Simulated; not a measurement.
# ClGaH5NSi: the cost of one run

Program: an electronic-structure code. Level of theory: RKS PBE-D4/def2-SVP. These are calculated values, not measurements.

### 1 Starting point

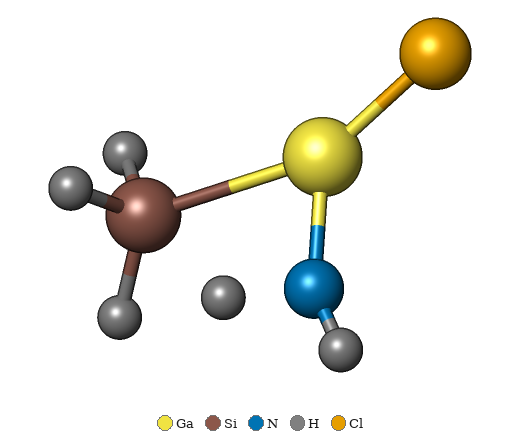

The starting structure, seen from a chosen angle (gallium yellow, silicon brown, nitrogen blue, hydrogen grey, chlorine amber).

Coordinates:

```xyz
9

Ga   -0.7898    0.9283    0.9240
Si    1.1299   -0.8426    0.1582
N    -1.2842    0.5580   -0.8344
H    -0.2162   -0.2170   -0.9954
Cl   -1.6848    2.4046    2.1617
H     0.9195   -1.9684   -0.7786
H     2.2126   -0.0003   -0.3769
H     1.6040   -1.5085    1.3844
H    -1.8910    0.6460   -1.6430
```

### 2 Pulling towards end A

Springs on the bonds that form and break draw the guess towards this end; the thresholds are loose.

input.yaml

```yaml
crystal:
  periodic: [false, false, false]
  atoms:
    - { symbol: Ga, position_ang: [-0.7898, 0.9283, 0.924] }
    - { symbol: Si, position_ang: [1.1299, -0.8426, 0.1582] }
    - { symbol: "N", position_ang: [-1.2842, 0.558, -0.8344] }
    - { symbol: H, position_ang: [-0.2162, -0.217, -0.9954] }
    - { symbol: Cl, position_ang: [-1.6848, 2.4046, 2.1617] }
    - { symbol: H, position_ang: [0.9195, -1.9684, -0.7786] }
    - { symbol: H, position_ang: [2.2126, -0.0003, -0.3769] }
    - { symbol: H, position_ang: [1.604, -1.5085, 1.3844] }
    - { symbol: H, position_ang: [-1.891, 0.646, -1.643] }
basis:
  gaussian: { orbitals: def2-SVP }
hamiltonian:
  xc: pbe
  dispersion: d4
relax:
  f_tol: 0.15
  max_steps: 25
  restrain:
    - { distance: [3, 1], at: 2.72, k: 30.0 }
    - { distance: [0, 1], at: 2.33, k: 30.0 }
    - { distance: [3, 2], at: 1.02, k: 30.0 }
```

Command:

```console
$ dft run input.yaml --threads 2 --pin off --max-ram 3072MiB --backend cpu --events-out ev --progress --plain --runs-dir out
```

**Question.** How long does this run take on 2 threads of Intel Xeon Platinum 8259CL at 2.50GHz (Skylake/Cascade Lake), shared host, and how much memory does it need?

About 20 s, with a peak of 0.18 GiB.
